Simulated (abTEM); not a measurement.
# MgB₂: tilting the beam through the 010 reflection

MgB₂ in the hexagonal space group P6/mmm, with a = 3.075 Å and c = 3.508 Å. A beam of 100 keV electrons is tilted in steps through the Bragg condition of 010 (1.0 on the axis, a tilt of 6.95 mrad), in a multislice simulation (abTEM) with the atoms at rest. It is also turned 46 mrad off the zone axis [100], so that at the Bragg condition 90 % or more of the intensity stays in the row of reflections through the direct beam and 010.

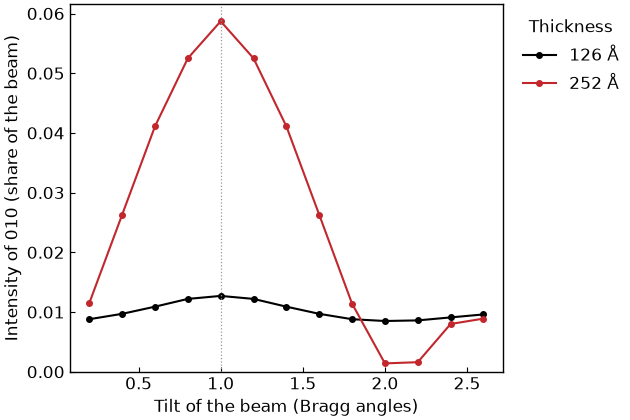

Behind 252 Å the highest value shown is 5.9 %, at the Bragg condition. The potential includes the change by bonding. With free atoms alone the curve for 252 Å would differ by up to 44 % of its highest value; such differences let electron diffraction measure bonding.

Measured cost: 17 s on 1 thread of Arm Neoverse V1, shared host (abTEM, rocking curves, MgB2).
